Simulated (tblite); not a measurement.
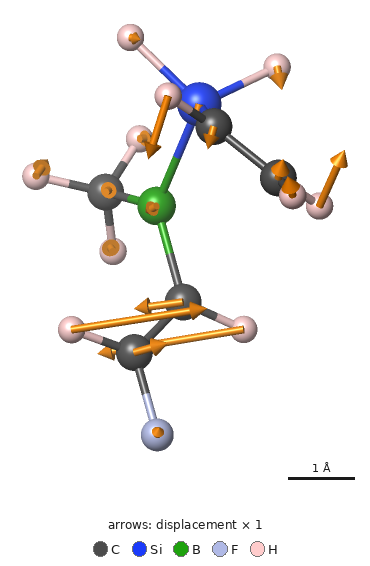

A relaxation of C$_{5}$H$_{10}$BFSi. The starting structure is drawn; orange arrows show the displacements, at their true length. The two geometries are superimposed by the best rigid fit.

Style: ball-and-stick. Shown from a free direction.

All numbers below come from GFN2-xTB geometry optimisation, gas phase (tblite 0.8.0). 

### Which element moves most?

Hydrogen: up to 2.32 Å, against 0.78 Å for carbon.

### Describe the change and its energy.

Over 193 geometry steps the energy falls by 9.61 kcal/mol. An H atom moves most after the best rigid fit: 2.32 Å. By element the largest moves are H 2.32 Å, C 0.78 Å, B 0.29 Å, Si 0.25 Å, F 0.19 Å. Near-neighbour distances that change, for instance: C–Si 1.833 → 1.891 Å, B–Si 1.938 → 1.973 Å, C–H 1.120 → 1.089 Å, B–C 1.576 → 1.546 Å. Bond angles that change, for instance: C–Si–H 112.8° → 105.9°, C–C–Si 119.1° → 125.3°, B–Si–H 106.5° → 112.7°. Among other motions, groups turn about B–C by about 100°, C–Si by about 45°.

Time and hardware: the GFN2-xTB geometry optimisation behind this (18 atoms in its input) took 1.5 s of wall time on one thread of Arm Neoverse V1, with a peak memory of 0.18 GiB. The host was shared, so the time is rough.
